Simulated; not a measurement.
# The potential step between two gates: 1T-MnSe2 bilayer, AA

Two oppositely charged gates put a neutral stack in a displacement field D. The voltage between them is D/ε₀ times an electrical distance, shorter than the real one because the stack screens.

Set-up. Plane waves with PAW datasets (the program's set soft_2), LDA; isolated slab, charged sheets 6 Å from the outer atoms behind model barriers, atoms held. Voltages count from the uncharged case.

```tsv
run	D/ε₀ (V/nm)	step in an electron's potential, upper less lower gate (eV)
run 1	−3.619	−3.496
run 2	−1.810	−1.749
run 3	0.000	0.000
run 4	1.810	1.749
run 5	3.619	3.496
run 6	5.428	?
```

**Question.** What value belongs in the row marked “?”, and how far can the other rows tell?

A least-squares line through the 5 rows shown has slope 0.9661 and intercept 0.0000; no row lies more than 0.001 eV off it. The size of the slope, 0.966 nm, is the electrical distance; the sheets are 2.054 nm apart, and screening reaches beyond the outer atoms. At 5.428 it gives 0.9661 × 5.428 + 0.0000 = 5.244 eV, beyond the rows fitted. Rounding and scatter of the rows alone allow about ±0.001 eV there.

The run itself gives 5.242 eV: a miss of −0.002 eV, or 0.0 % of the value. Screening stays linear to within 1 % over this range.

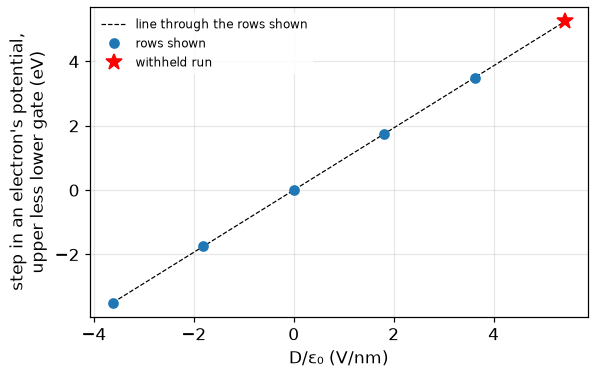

The fit and the withheld run.

Caveats: The gates are model sheets, not atoms.

Wall times in the study that this comes from, which may hold more runs than are used here (LDA, spin-polarised, MnSe2, 6 atoms, cutoff 420 eV), all on 4 threads of Arm Neoverse V1, shared host:

| run | k-mesh | runs | wall time |
| --- | --- | --- | --- |
| cell relaxation | 12×12×1 | 1 | 3.1 min |
| SCF, bands and DOS | 24×24×1 | 3 | 5.7 to 6.4 min each |
| SCF and bands | 24×24×1 | 3 | 6.1 to 6.2 min each |

[Logs are printed without paths, hosts, clocks, repeated set-up lines and the standing remarks that a program may print on its own settings, such as how far it seeks lower states.]
